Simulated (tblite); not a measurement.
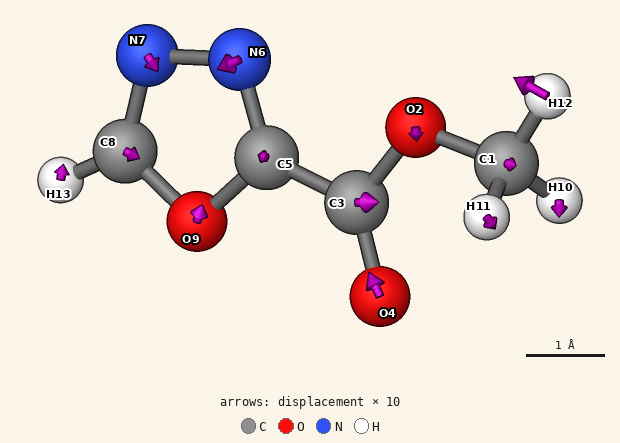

This is a relaxation of C4H4N2O3. The starting structure is drawn; purple arrows show the displacements, 10 times their true length. The two geometries are superimposed by the best rigid fit.

The picture is a ball-and-stick view, seen at a tilt.

All numbers below come from GFN2-xTB geometry optimisation, gas phase in tblite. 

Atoms of which element are displaced furthest, and by how much?

Answer. Hydrogen: up to 0.055 Å, against 0.038 Å for nitrogen.

Describe the change and its energy.

Answer. H12 moves most after the best rigid fit: 0.055 Å. Largest moves by element: H 0.055 Å, N 0.038 Å, O 0.037 Å, C 0.037 Å. Some distances before and after: N6–N7 1.387 → 1.336 Å, C3–C5 1.435 → 1.483 Å, C3–O4 1.244 → 1.202 Å, O2–C3 1.366 → 1.325 Å. Bond angles that change, for instance: H10–C1–H12 107.7° → 110.8°, O4–C3–C5 126.4° → 123.5°, O2–C1–H12 108.7° → 106.0°. After 17 geometry steps the energy has fallen by 5.79 kcal/mol.

The GFN2-xTB geometry optimisation behind this (13 atoms in its input) needed 0.09 s on one thread of Arm Neoverse V1, with a peak memory of 0.18 GiB. The host was shared with other jobs, which can slow a run.
